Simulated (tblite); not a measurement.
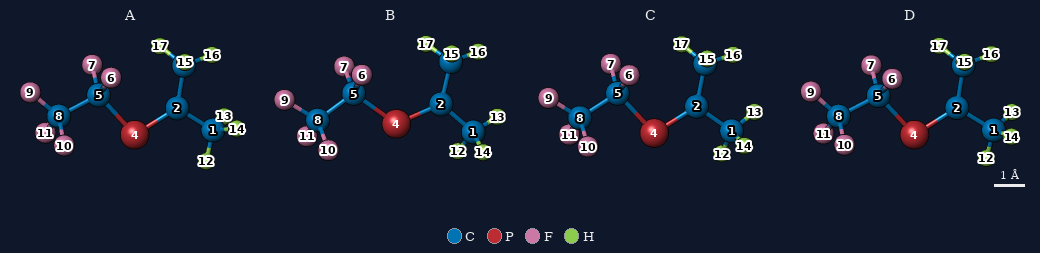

4 geometries from one relaxation of C₅H₆F₅P, in shuffled order. Style: ball-and-stick. Shown at a tilt.

The calculation used GFN2-xTB geometry optimisation, gas phase in tblite. 

Question: Put them in the order of the run, from the start to the converged end.

Answer: B, C, D, A. They are steps 0, 20, 48, 88, at +96.7 kJ/mol, +10.9 kJ/mol, +2.63 kJ/mol relative to the last. The largest move after the best rigid fit is that of an H atom, 0.92 Å. By element the largest moves are H 0.92 Å, P 0.42 Å, F 0.36 Å, C 0.30 Å. Among the contacts that change: C–P 1.853 → 1.916 Å, C–F 1.393 → 1.337 Å, C–F 1.373 → 1.329 Å, C–H 1.125 → 1.092 Å. Bond angles that change, for instance: C–P–C 122.1° → 100.8°, C–C–H 103.8° → 111.6°, H–C–H 113.5° → 107.4°. Groups turn about C–C by about 45°. After 88 geometry steps the energy has fallen by 96.7 kJ/mol.
